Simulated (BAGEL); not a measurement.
**C3H11AlO (SMILES C[Al-](C)(C)[OH2+]): HF/STO-3G (density fitting with cc-pvqz-jkfit)**

Aim: the vertical singlet–triplet gap of C3H11AlO at HF/STO-3G (density fitting with cc-pvqz-jkfit), from 2 runs. 

Program for the calculation: BAGEL 1.2.2.

3 further runs of the same task are left out: 1 that didn't finish, 2 set aside as unsound or not needed.

**1. The molecule**

C3H11AlO: 16 atoms, total charge 0, spin state singlet. SMILES: `C[Al-](C)(C)[OH2+]`. The shape is that of a PBE0-D4/def2-TZVP optimisation. This is one conformer, not always the lowest.

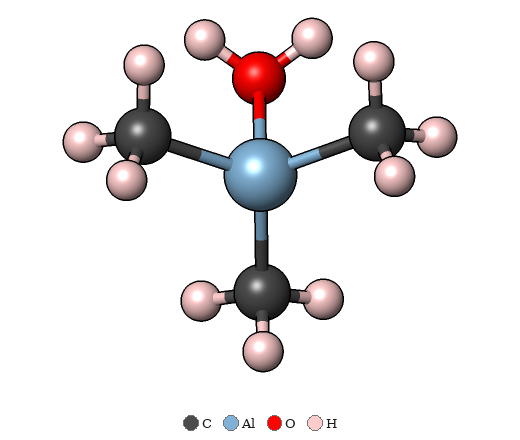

The structure, seen from a chosen angle (carbon dark grey, aluminium light blue, oxygen red, hydrogen pink).

**2. The energy at HF/STO-3G (density fitting with cc-pvqz-jkfit)**

File calc.json:

```json
{ "bagel": [

{
  "title": "molecule",
  "basis": "sto-3g",
  "df_basis": "cc-pvqz-jkfit",
  "angstrom": true,
  "geometry": [
    { "atom": "C", "xyz": [      -0.637980,       0.723110,      -1.712710 ] },
    { "atom": "Al", "xyz": [       0.085580,      -0.140530,      -0.085580 ] },
    { "atom": "C", "xyz": [       1.698930,       0.654370,       0.740480 ] },
    { "atom": "C", "xyz": [      -0.210750,      -2.071140,       0.142530 ] },
    { "atom": "O", "xyz": [      -1.268240,       0.678630,       1.227590 ] },
    { "atom": "H", "xyz": [      -0.585750,       1.818080,      -1.686750 ] },
    { "atom": "H", "xyz": [      -0.069050,       0.414640,      -2.597260 ] },
    { "atom": "H", "xyz": [      -1.679210,       0.445600,      -1.917720 ] },
    { "atom": "H", "xyz": [       1.843550,       0.343900,       1.782560 ] },
    { "atom": "H", "xyz": [       1.707300,       1.750610,       0.717030 ] },
    { "atom": "H", "xyz": [       2.601530,       0.334090,       0.207600 ] },
    { "atom": "H", "xyz": [      -0.016600,      -2.405220,       1.167190 ] },
    { "atom": "H", "xyz": [       0.454110,      -2.651670,      -0.507280 ] },
    { "atom": "H", "xyz": [      -1.233710,      -2.369370,      -0.110180 ] },
    { "atom": "H", "xyz": [      -0.808840,       1.221910,       1.877580 ] },
    { "atom": "H", "xyz": [      -1.880870,       1.252980,       0.754900 ] }
  ]
},

{ "title": "hf" },

{ "title": "print", "file": "orbitals.molden", "orbitals": true }

]}
```

Launch:

```sh
$ BAGEL_NUM_THREADS=1 BAGEL calc.json > calc.out
```

The log of the run:

```text
* using 1 threads per process

  ===============================================================
  ===============================================================

  *** Geometry ***

  { "atom" : "C", "xyz" : [     -1.205607,      1.366480,     -3.236553 ] },
  { "atom" : "Al", "xyz" : [      0.161723,     -0.265563,     -0.161723 ] },
  { "atom" : "C", "xyz" : [      3.210512,      1.236580,      1.399304 ] },
  { "atom" : "C", "xyz" : [     -0.398260,     -3.913887,      0.269343 ] },
  { "atom" : "O", "xyz" : [     -2.396626,      1.282425,      2.319809 ] },
  { "atom" : "H", "xyz" : [     -1.106907,      3.435673,     -3.187496 ] },
  { "atom" : "H", "xyz" : [     -0.130486,      0.783556,     -4.908110 ] },
  { "atom" : "H", "xyz" : [     -3.173247,      0.842062,     -3.623966 ] },
  { "atom" : "H", "xyz" : [      3.483805,      0.649877,      3.368550 ] },
  { "atom" : "H", "xyz" : [      3.226329,      3.308173,      1.354990 ] },
  { "atom" : "H", "xyz" : [      4.916179,      0.631339,      0.392307 ] },
  { "atom" : "H", "xyz" : [     -0.031369,     -4.545207,      2.205669 ] },
  { "atom" : "H", "xyz" : [      0.858144,     -5.010930,     -0.958620 ] },
  { "atom" : "H", "xyz" : [     -2.331374,     -4.477460,     -0.208210 ] },
  { "atom" : "H", "xyz" : [     -1.528486,      2.309075,      3.548112 ] },
  { "atom" : "H", "xyz" : [     -3.554329,      2.367789,      1.426554 ] },

  Number of auxiliary basis functions:     1133

  Since a DF basis is specified, we compute 2- and 3-index integrals:
    o Being stored without compression. Storage requirement is 0.015 GB

  Number of basis functions:       40
  Number of electrons      :       50

    * METHOD: MOLECULE                             1.23

  *** RHF ***

  === Nuclear Repulsion ===
   235.9991772025

      * DIIS with orbital gradients will be used.

  === RHF iteration (sto-3g) ===
      0       -431.49784183          0.00857054           0.08
      1       -431.54529838          0.00205641           0.08
      2       -431.54839243          0.00051252           0.08
      3       -431.54860146          0.00004693           0.08
      4       -431.54860325          0.00000995           0.08
      5       -431.54860334          0.00000242           0.08
      6       -431.54860335          0.00000064           0.09
      7       -431.54860335          0.00000014           0.08
      8       -431.54860335          0.00000003           0.08
      9       -431.54860335          0.00000001           0.08
    * SCF iteration converged.

    * Permanent dipole moment:
           (    0.899300,    -1.130930,    -0.888395) a.u.

    * METHOD: HF                                   1.00

    * METHOD: PRINT                                0.00

  ===============================================================
```

Run time: 2.6 s. Hardware: 1 thread of Intel Xeon 6975P-C (Granite Rapids), shared host; peak memory 0.13 GiB.

**3. The triplet**

File hf.json:

```json
{ "bagel" : [

{
  "title" : "molecule",
  "basis" : "sto-3g",
  "df_basis" : "cc-pvqz-jkfit",
  "angstrom" : true,
  "geometry" : [
    { "atom" : "C", "xyz" : [      -0.637980,       0.723110,      -1.712710 ] },
    { "atom" : "Al", "xyz" : [       0.085580,      -0.140530,      -0.085580 ] },
    { "atom" : "C", "xyz" : [       1.698930,       0.654370,       0.740480 ] },
    { "atom" : "C", "xyz" : [      -0.210750,      -2.071140,       0.142530 ] },
    { "atom" : "O", "xyz" : [      -1.268240,       0.678630,       1.227590 ] },
    { "atom" : "H", "xyz" : [      -0.585750,       1.818080,      -1.686750 ] },
    { "atom" : "H", "xyz" : [      -0.069050,       0.414640,      -2.597260 ] },
    { "atom" : "H", "xyz" : [      -1.679210,       0.445600,      -1.917720 ] },
    { "atom" : "H", "xyz" : [       1.843550,       0.343900,       1.782560 ] },
    { "atom" : "H", "xyz" : [       1.707300,       1.750610,       0.717030 ] },
    { "atom" : "H", "xyz" : [       2.601530,       0.334090,       0.207600 ] },
    { "atom" : "H", "xyz" : [      -0.016600,      -2.405220,       1.167190 ] },
    { "atom" : "H", "xyz" : [       0.454110,      -2.651670,      -0.507280 ] },
    { "atom" : "H", "xyz" : [      -1.233710,      -2.369370,      -0.110180 ] },
    { "atom" : "H", "xyz" : [      -0.808840,       1.221910,       1.877580 ] },
    { "atom" : "H", "xyz" : [      -1.880870,       1.252980,       0.754900 ] }
  ]
},

{ "title" : "uhf", "nopen" : 2 },

{ "title" : "print", "file" : "orbitals.molden", "orbitals" : true }

]}
```

Launch:

```sh
$ BAGEL_NUM_THREADS=1 BAGEL hf.json > hf.out
```

The log of the run:

```text
* using 1 threads per process

  ===============================================================
  ===============================================================

  *** Geometry ***

  { "atom" : "C", "xyz" : [     -1.205607,      1.366480,     -3.236553 ] },
  { "atom" : "Al", "xyz" : [      0.161723,     -0.265563,     -0.161723 ] },
  { "atom" : "C", "xyz" : [      3.210512,      1.236580,      1.399304 ] },
  { "atom" : "C", "xyz" : [     -0.398260,     -3.913887,      0.269343 ] },
  { "atom" : "O", "xyz" : [     -2.396626,      1.282425,      2.319809 ] },
  { "atom" : "H", "xyz" : [     -1.106907,      3.435673,     -3.187496 ] },
  { "atom" : "H", "xyz" : [     -0.130486,      0.783556,     -4.908110 ] },
  { "atom" : "H", "xyz" : [     -3.173247,      0.842062,     -3.623966 ] },
  { "atom" : "H", "xyz" : [      3.483805,      0.649877,      3.368550 ] },
  { "atom" : "H", "xyz" : [      3.226329,      3.308173,      1.354990 ] },
  { "atom" : "H", "xyz" : [      4.916179,      0.631339,      0.392307 ] },
  { "atom" : "H", "xyz" : [     -0.031369,     -4.545207,      2.205669 ] },
  { "atom" : "H", "xyz" : [      0.858144,     -5.010930,     -0.958620 ] },
  { "atom" : "H", "xyz" : [     -2.331374,     -4.477460,     -0.208210 ] },
  { "atom" : "H", "xyz" : [     -1.528486,      2.309075,      3.548112 ] },
  { "atom" : "H", "xyz" : [     -3.554329,      2.367789,      1.426554 ] },

  Number of auxiliary basis functions:     1133

  Since a DF basis is specified, we compute 2- and 3-index integrals:
    o Being stored without compression. Storage requirement is 0.015 GB

  Number of basis functions:       40
  Number of electrons      :       50

    * METHOD: MOLECULE                             1.22

  *** Open-shell HF ***

  === Nuclear Repulsion ===
   235.9991772025

      * DIIS with orbital gradients will be used.

  === UHF iteration (sto-3g) ===
      0       -431.04453987          0.01803997           0.17
      1       -431.10972438          0.00570078           0.17
      2       -431.12305680          0.00288826           0.17
      3       -431.12930781          0.00209990           0.19
      4       -431.13556908          0.00121309           0.17
      5       -431.13891587          0.00043073           0.17
      6       -431.13948414          0.00019722           0.17
      7       -431.13971106          0.00015520           0.17
      8       -431.13982130          0.00013611           0.17
      9       -431.14003144          0.00011729           0.17
     10       -431.14020968          0.00008505           0.18
     11       -431.14032658          0.00004757           0.18
     12       -431.14037441          0.00002208           0.17
     13       -431.14037694          0.00001457           0.17
     14       -431.14037821          0.00001757           0.17
     15       -431.14037861          0.00000474           0.17
     16       -431.14037869          0.00000105           0.17
     17       -431.14037869          0.00000046           0.17
     18       -431.14037869          0.00000032           0.17
     19       -431.14037869          0.00000025           0.17
     20       -431.14037870          0.00000015           0.17
     21       -431.14037870          0.00000002           0.17
     22       -431.14037870          0.00000001           0.17
     23       -431.14037870          0.00000001           0.17
    * SCF iteration converged.

    * S^2 (UHF) is 2.0171

    * Permanent dipole moment:
           (    0.518061,     0.836902,    -0.470019) a.u.

    * METHOD: UHF                                  4.31

    * METHOD: PRINT                                0.00

  ===============================================================
```

Wall time 6 s (1 thread of Intel Xeon 6975P-C (Granite Rapids), shared host); peak memory 0.13 GiB.

**4. Outcome**

At HF/STO-3G (density fitting with cc-pvqz-jkfit):

| quantity | value |
| --- | --- |
| singlet: total energy | -431.54860 Eh |
| singlet: dipole moment | 4.31 D |
| singlet: HOMO energy | -7.98 eV |
| singlet: LUMO energy | 11.63 eV |
| singlet: HOMO–LUMO gap | 19.61 eV |
| triplet: total energy | -431.14038 Eh |
| triplet: dipole moment | 2.77 D |
| triplet: ⟨S²⟩ | 2.017 |
| vertical energy of the triplet above the singlet | 11.108 eV |

At this shape the triplet lies 11.11 eV (256 kcal/mol) above the singlet. In a minimal basis such a difference can be off by several eV, whatever the method.
